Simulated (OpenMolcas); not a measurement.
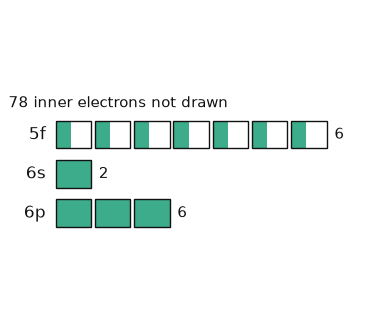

The outer shells of the leading configuration of the lowest level: a box for each of the 2l + 1 orbitals, shaded by the share of the shell that is filled, with the electron count at the right.

Multiconfigurational calculation: Cm⁴⁺ complex (part 1 of 2)

System: Cm⁴⁺ with 8 ligands (F; square antiprism, 2.32 Å), neutralised by 8 outer point charges of +0.5 e, whose field is part of the energies.
Method: state-averaged CASSCF, active space 6 electrons in the shell 5f, basis ANO-RCC-VDZP on the metal and ANO-RCC-VDZP on the ligands, DKH2 scalar Hamiltonian, spin-orbit coupling by RASSI with atomic mean-field integrals (OpenMolcas).

## Input file
```
&GATEWAY
Coord
9

Cm 0.0 0.0 0.0
F 1.910293 0.791269 1.052175
F -0.791269 1.910293 1.052175
F -1.910293 -0.791269 1.052175
F 0.791269 -1.910293 1.052175
F 1.910293 -0.791269 -1.052175
F 0.791269 1.910293 -1.052175
F -1.910293 0.791269 -1.052175
F -0.791269 -1.910293 -1.052175
Basis=Cm.ANO-RCC-VDZP,F.ANO-RCC-VDZP
Group=NoSym
NoMove
AngMom=0.0 0.0 0.0
AMFI
RICD
XField
8 Angstrom 0
3.886459 1.609823 2.140632 0.500000
-1.609823 3.886459 2.140632 0.500000
-3.886459 -1.609823 2.140632 0.500000
1.609823 -3.886459 2.140632 0.500000
3.886459 -1.609823 -2.140632 0.500000
1.609823 3.886459 -2.140632 0.500000
-3.886459 1.609823 -2.140632 0.500000
-1.609823 -3.886459 -2.140632 0.500000
&SEWARD
&RASSCF
FileOrb=start.orb
Symmetry=1
Spin=7
nActEl=6 0 0
Inactive=83
Ras2=7
CIRoot=7 7 1
SDav=7
CIMx=300
Iter=150 100
PrWF=0.3
OrbListing=Nothing
MaxOrb=0
LevShft=1.0
>>> COPY $Project.JobIph JOB001
&RASSCF
FileOrb=start.orb
Symmetry=1
Spin=5
nActEl=6 0 0
Inactive=83
Ras2=7
CIRoot=140 140 1
SDav=140
CIMx=300
Iter=150 100
PrWF=0.3
OrbListing=Nothing
MaxOrb=0
CIOnly
LevShft=1.0
>>> COPY $Project.JobIph JOB002
&RASSCF
FileOrb=start.orb
Symmetry=1
Spin=3
nActEl=6 0 0
Inactive=83
Ras2=7
CIRoot=162 162 1
SDav=588
CIMx=300
Iter=150 100
PrWF=0.3
OrbListing=Nothing
MaxOrb=0
CIOnly
LevShft=1.0
>>> COPY $Project.JobIph JOB003
&RASSCF
FileOrb=start.orb
Symmetry=1
Spin=1
nActEl=6 0 0
Inactive=83
Ras2=7
CIRoot=162 162 1
SDav=490
CIMx=300
Iter=150 100
PrWF=0.3
OrbListing=Nothing
MaxOrb=0
CIOnly
LevShft=1.0
>>> COPY $Project.JobIph JOB004
&RASSI
NrOfJobIphs=3 7 88 74
1 2 3 4 5 6 7
1 2 3 4 5 6 7 8 9 10 11 12 13 14 15 16 17 18 19 20 21 22 23 24 25 26 27
28 29 30 31 32 33 34 35 36 37 38 39 40 41 42 43 44 45 46 47 48 49 50 51
52 53 54 55 56 57 58 59 60 61 62 63 64 65 66 67 68 69 70 71 72 73 74 75
76 77 78 79 80 81 82 83 84 85 86 87 88
1 2 3 4 5 6 7 8 9 10 11 12 13 14 15 16 17 18 19 20 21 22 23 24 25 26 27
28 29 30 31 32 33 34 35 36 37 38 39 40 41 42 43 44 45 46 47 48 49 50 51
52 53 54 55 56 57 58 59 60 61 62 63 64 65 66 67 68 69 70 71 72 73 74
IphNames
JOB001
JOB002
JOB003
EJob
SpinOrbit
DIPRint=1.0
SOCoupling=1000.0
Subsets=2
Property=9
'ANGMOM' 1 'ANGMOM' 2 'ANGMOM' 3 'MLTPL  1' 1 'MLTPL  1' 2 'MLTPL  1' 3
'AMFI' 1 'AMFI' 2 'AMFI' 3
SOProperty=3
'ANGMOM' 1 'ANGMOM' 2 'ANGMOM' 3
```

The file start.orb holds starting orbitals from an earlier step. A driver script formed the levels outside the program, from RASSI's spin-orbit matrix and the active-space energies, averaged over the components of each term or state.

Launched with:
```bash
OMP_NUM_THREADS=1 MOLCAS_MEM=2457 MOLCAS_PROJECT=a pymolcas a.inp > a.log  # once for each step of the input, in one work folder
```

## Output (extracts)
```
--- SEWARD ---
Basis set label: CM.ANO-RCC...8S7P5D3F1G.

      Electronic valence basis set:
      ------------------
      Associated Effective Charge  96.000000 au
      Associated Actual Charge     96.000000 au
      Nuclear Model: Point charge

      Shell  nPrim  nBasis  Cartesian Spherical Contaminant
         s      26       8        X
         p      23       7        X
         d      17       5                 X
         f      13       3                 X
         g       5       1                 X
                  Relativistic Douglas-Kroll-Hess integrals:
                    - DKH order of Hamiltonian: 2
                    - DKH order of Properties : 0
                  Atomic mean-field integrals
--- RASSCF ---
Wave function specifications:
      -----------------------------

      Number of closed shell electrons         166
      Number of electrons in active shells       6
      Max number of holes in RAS1 space          0
      Max nr of electrons in RAS3 space          0
      Number of inactive orbitals               83
      Number of active orbitals                  7
      Number of secondary orbitals             106
      Spin quantum number                      3.0
      State symmetry                             1
Orbital specifications:
      -----------------------

      Symmetry species                           1
                                                 a
      Frozen orbitals                            0
      Inactive orbitals                         83
      Active orbitals                            7
      RAS1 orbitals                              0
      RAS2 orbitals                              7
      RAS3 orbitals                              0
      Secondary orbitals                       106
      Deleted orbitals                           0
      Number of basis functions                196
      Number of CSFs                             7
      Number of root(s) required                 7
      Iter CI   SX   CI       RASSCF       Energy    max ROT     max BLB   max BLB  Level Ln srch  Step   QN
          iter iter root      energy       change     param      element    value   shift minimum  type update
 Nr of preliminary CI iterations:   1
      Total energies have been shifted. Add               -31000.00 au
        1   1    9    0  -987.91791297    0.00E+00  -5.23E-02   40 112 1  3.50E-01*  1.27   0.00    SX    NO
        2   1   10    0  -989.02249965   -1.10E+00* -2.07E-02   40 112 1  1.09E-01*  0.87   0.00    SX    NO
        3   1   10    0  -989.19850332   -1.76E-01* -1.13E-02   80 188 1  5.00E-02*  0.73   0.00    SX    NO
        4   1    9    0  -989.22812573   -2.96E-02* -6.37E-03   76 103 1 -1.98E-02*  0.70   0.00    SX    NO
        5   1    9    0  -989.23597432   -7.85E-03* -6.09E-03   76 103 1 -1.06E-02*  0.68   2.04    LS   YES
        6   1    9    0  -989.23875802   -2.78E-03*  2.32E-03   42 114 1 -6.89E-03*  0.67   1.09    QN   YES
        7   1    8    0  -989.23913749   -3.79E-04*  1.39E-03   80 188 1 -2.50E-03*  0.67   1.61    LS   YES
        8   1    8    0  -989.23920022   -6.27E-05* -8.17E-04   43 124 1 -2.75E-03*  0.67   1.01    QN   YES
        9   1    8    0  -989.23925191   -5.17E-05*  3.11E-04   39 120 1  1.31E-03*  0.67   1.20    QN   YES
       10   1    7    0  -989.23926182   -9.91E-06*  1.38E-04   42 114 1  4.13E-04*  0.67   1.21    QN   YES
       11   1    6    0  -989.23926331   -1.49E-06* -4.27E-05   43 124 1  1.05E-04*  0.67   1.23    QN   YES
       12   1    6    0  -989.23926348   -1.70E-07* -9.44E-06   35 116 1 -4.99E-05   0.67   1.18    QN   YES
       13   1    5    0  -989.23926351   -2.56E-08* -3.78E-06   80 188 1 -1.27E-05   0.67   1.08    QN   YES
       14   1    4    0  -989.23926351   -3.00E-09  -1.72E-06   41 113 1 -5.49E-06   0.67   1.13    QN   YES
      Convergence after 14 iterations
       15   1    4    0  -989.23926351   -5.97E-10  -1.72E-06   37 118 1  2.16E-06   0.67   1.13    QN   YES
      Natural orbitals and occupation numbers for root  1
      sym 1:  -0.000000   1.000000   1.000000   1.000000   1.000000   1.000000   1.000000
      Natural orbitals and occupation numbers for root  2
      sym 1:   1.000000   0.000000   1.000000   1.000000   1.000000   1.000000   1.000000
      Natural orbitals and occupation numbers for root  3
      sym 1:   1.000000   1.000000   1.000000   1.000000   1.000000  -0.000000   1.000000
::    RASSCF root number  1 Total energy: -31989.24350751
::    RASSCF root number  2 Total energy: -31989.24350751
::    RASSCF root number  3 Total energy: -31989.24195548
::    RASSCF root number  4 Total energy: -31989.24195548
::    RASSCF root number  5 Total energy: -31989.23688887
::    RASSCF root number  6 Total energy: -31989.23351486
::    RASSCF root number  7 Total energy: -31989.23351486
--- RASSCF ---
Wave function specifications:
      -----------------------------

      Number of closed shell electrons         166
      Number of electrons in active shells       6
      Max number of holes in RAS1 space          0
      Max nr of electrons in RAS3 space          0
      Number of inactive orbitals               83
      Number of active orbitals                  7
      Number of secondary orbitals             106
      Spin quantum number                      2.0
      State symmetry                             1
Orbital specifications:
      -----------------------

      Symmetry species                           1
                                                 a
      Frozen orbitals                            0
      Inactive orbitals                         83
      Active orbitals                            7
      RAS1 orbitals                              0
      RAS2 orbitals                              7
      RAS3 orbitals                              0
      Secondary orbitals                       106
      Deleted orbitals                           0
      Number of basis functions                196
      Number of CSFs                           140
      Number of root(s) required               140
      Iter CI   SX   CI       RASSCF       Energy    max ROT     max BLB   max BLB  Level Ln srch  Step   QN
          iter iter root      energy       change     param      element    value   shift minimum  type update
 Nr of preliminary CI iterations:   1
        1   1    0    0-31989.06591695    0.00E+00   0.00E+00   85 111 1  9.59E-03*  0.00   0.00    SX    NO
      Natural orbitals and occupation numbers for root  1
      sym 1:   0.959997   0.746402   0.935488   0.716226   0.959997   0.746402   0.935488
      Natural orbitals and occupation numbers for root  2
      sym 1:   0.745483   0.876240   1.150839   0.500051   1.004764   0.852003   0.870621
      Natural orbitals and occupation numbers for root  3
      sym 1:   0.852003   0.870621   1.150839   0.745483   1.004764   0.500051   0.876240
::    RASSCF root number  1 Total energy: -31989.15118827
::    RASSCF root number  2 Total energy: -31989.15054609
::    RASSCF root number  3 Total energy: -31989.15054609
::    RASSCF root number  4 Total energy: -31989.15043055
::    RASSCF root number  5 Total energy: -31989.15043055
::    RASSCF root number  6 Total energy: -31989.14162465
::    RASSCF root number  7 Total energy: -31989.14113781
::    RASSCF root number  8 Total energy: -31989.14113781
::    RASSCF root number  9 Total energy: -31989.14111112
::    RASSCF root number 10 Total energy: -31989.14111111
::    RASSCF root number 11 Total energy: -31989.14109728
::    RASSCF root number 12 Total energy: -31989.14107370
::    RASSCF root number 13 Total energy: -31989.14107370
::    RASSCF root number 14 Total energy: -31989.14097456
::    RASSCF root number 15 Total energy: -31989.14043004
::    RASSCF root number 16 Total energy: -31989.14042589
::    RASSCF root number 17 Total energy: -31989.13831145
::    RASSCF root number 18 Total energy: -31989.13831145
::    RASSCF root number 19 Total energy: -31989.13701234
::    RASSCF root number 20 Total energy: -31989.13701234
::    RASSCF root number 21 Total energy: -31989.13625692
::    RASSCF root number 22 Total energy: -31989.13625692
::    RASSCF root number 23 Total energy: -31989.13528899
::    RASSCF root number 24 Total energy: -31989.13515757
::    RASSCF root number 25 Total energy: -31989.13479566
::    RASSCF root number 26 Total energy: -31989.13479565
::    RASSCF root number 27 Total energy: -31989.13440285
::    RASSCF root number 28 Total energy: -31989.13440285
::    RASSCF root number 29 Total energy: -31989.13178742
::    RASSCF root number 30 Total energy: -31989.13178742
--- RASSCF ---
Wave function specifications:
      -----------------------------

      Number of closed shell electrons         166
      Number of electrons in active shells       6
      Max number of holes in RAS1 space          0
      Max nr of electrons in RAS3 space          0
      Number of inactive orbitals               83
      Number of active orbitals                  7
      Number of secondary orbitals             106
      Spin quantum number                      1.0
      State symmetry                             1
Orbital specifications:
      -----------------------

      Symmetry species                           1
                                                 a
      Frozen orbitals                            0
      Inactive orbitals                         83
      Active orbitals                            7
      RAS1 orbitals                              0
      RAS2 orbitals                              7
      RAS3 orbitals                              0
      Secondary orbitals                       106
      Deleted orbitals                           0
      Number of basis functions                196
      Number of CSFs                           588
      Number of root(s) required               162
      Iter CI   SX   CI       RASSCF       Energy    max ROT     max BLB   max BLB  Level Ln srch  Step   QN
          iter iter root      energy       change     param      element    value   shift minimum  type update
 Nr of preliminary CI iterations:   1
        1   1    0    0-31989.05715325    0.00E+00   0.00E+00   43  95 1  1.50E-02*  0.00   0.00    SX    NO
      Natural orbitals and occupation numbers for root  1
      sym 1:   0.472158   0.856902   1.504659   0.332563   1.504659   0.472158   0.856902
      Natural orbitals and occupation numbers for root  2
      sym 1:   0.810715   0.808529   1.480564   0.290043   1.206566   0.591004   0.812578
      Natural orbitals and occupation numbers for root  3
      sym 1:   0.808529   0.812578   1.480564   0.290043   1.206566   0.591004   0.810715
::    RASSCF root number  1 Total energy: -31989.07937227
::    RASSCF root number  2 Total energy: -31989.07839264
::    RASSCF root number  3 Total energy: -31989.07839264
::    RASSCF root number  4 Total energy: -31989.07670649
::    RASSCF root number  5 Total energy: -31989.07670649
::    RASSCF root number  6 Total energy: -31989.07659151
::    RASSCF root number  7 Total energy: -31989.07659150
::    RASSCF root number  8 Total energy: -31989.07655603
::    RASSCF root number  9 Total energy: -31989.07573595
::    RASSCF root number 10 Total energy: -31989.07573595
::    RASSCF root number 11 Total energy: -31989.07530621
::    RASSCF root number 12 Total energy: -31989.07530621
::    RASSCF root number 13 Total energy: -31989.07518908
::    RASSCF root number 14 Total energy: -31989.07518908
::    RASSCF root number 15 Total energy: -31989.07494592
::    RASSCF root number 16 Total energy: -31989.07494592
::    RASSCF root number 17 Total energy: -31989.07489894
::    RASSCF root number 18 Total energy: -31989.07489894
::    RASSCF root number 19 Total energy: -31989.07486972
::    RASSCF root number 20 Total energy: -31989.07482326
::    RASSCF root number 21 Total energy: -31989.07418075
::    RASSCF root number 22 Total energy: -31989.07417981
::    RASSCF root number 23 Total energy: -31989.07243962
::    RASSCF root number 24 Total energy: -31989.07215704
::    RASSCF root number 25 Total energy: -31989.07215704
::    RASSCF root number 26 Total energy: -31989.07206813
::    RASSCF root number 27 Total energy: -31989.07206813
::    RASSCF root number 28 Total energy: -31989.07132322
::    RASSCF root number 29 Total energy: -31989.07132200
::    RASSCF root number 30 Total energy: -31989.07104419
--- RASSCF ---
Wave function specifications:
      -----------------------------

      Number of closed shell electrons         166
      Number of electrons in active shells       6
      Max number of holes in RAS1 space          0
      Max nr of electrons in RAS3 space          0
      Number of inactive orbitals               83
      Number of active orbitals                  7
      Number of secondary orbitals             106
      Spin quantum number                      0.0
      State symmetry                             1
Orbital specifications:
      -----------------------

      Symmetry species                           1
                                                 a
      Frozen orbitals                            0
      Inactive orbitals                         83
      Active orbitals                            7
      RAS1 orbitals                              0
      RAS2 orbitals                              7
      RAS3 orbitals                              0
      Secondary orbitals                       106
      Deleted orbitals                           0
      Number of basis functions                196
      Number of CSFs                           490
      Number of root(s) required               162
      Iter CI   SX   CI       RASSCF       Energy    max ROT     max BLB   max BLB  Level Ln srch  Step   QN
          iter iter root      energy       change     param      element    value   shift minimum  type update
 Nr of preliminary CI iterations:   1
        1   1    0    0-31989.01558458    0.00E+00   0.00E+00   87 108 1 -1.36E-02*  0.00   0.00    SX    NO
      Natural orbitals and occupation numbers for root  1
      sym 1:   0.418434   0.936088   1.477200   0.337738   1.477200   0.417253   0.936087
      Natural orbitals and occupation numbers for root  2
      sym 1:   0.417254   0.936087   1.477200   0.337738   1.477200   0.418434   0.936088
      Natural orbitals and occupation numbers for root  3
      sym 1:   0.579934   0.855976   1.326260   0.472986   1.328974   0.579909   0.855962
::    RASSCF root number  1 Total energy: -31989.04602033
::    RASSCF root number  2 Total energy: -31989.04602033
::    RASSCF root number  3 Total energy: -31989.04549614
::    RASSCF root number  4 Total energy: -31989.04549614
::    RASSCF root number  5 Total energy: -31989.04473424
::    RASSCF root number  6 Total energy: -31989.04437044
::    RASSCF root number  7 Total energy: -31989.04437044
::    RASSCF root number  8 Total energy: -31989.04419988
::    RASSCF root number  9 Total energy: -31989.04417142
::    RASSCF root number 10 Total energy: -31989.04394352
::    RASSCF root number 11 Total energy: -31989.04394352
::    RASSCF root number 12 Total energy: -31989.04302953
::    RASSCF root number 13 Total energy: -31989.04302953
::    RASSCF root number 14 Total energy: -31989.04296358
::    RASSCF root number 15 Total energy: -31989.04296358
::    RASSCF root number 16 Total energy: -31989.04277195
::    RASSCF root number 17 Total energy: -31989.04170037
::    RASSCF root number 18 Total energy: -31989.04169942
::    RASSCF root number 19 Total energy: -31989.04092031
::    RASSCF root number 20 Total energy: -31989.04092031
::    RASSCF root number 21 Total energy: -31989.03870931
::    RASSCF root number 22 Total energy: -31989.03870931
::    RASSCF root number 23 Total energy: -31989.03832785
::    RASSCF root number 24 Total energy: -31989.03832785
::    RASSCF root number 25 Total energy: -31989.03763576
::    RASSCF root number 26 Total energy: -31989.03763556
::    RASSCF root number 27 Total energy: -31989.03705757
::    RASSCF root number 28 Total energy: -31989.03705757
::    RASSCF root number 29 Total energy: -31989.03698312
::    RASSCF root number 30 Total energy: -31989.03650499
```

(Continued in part 2.) Outcome of the run: converged.

Cost: the OpenMolcas run behind this (9 atoms in its input) needed 4.5 min on one thread of Arm Neoverse V2. The host was shared, so the time is rough.
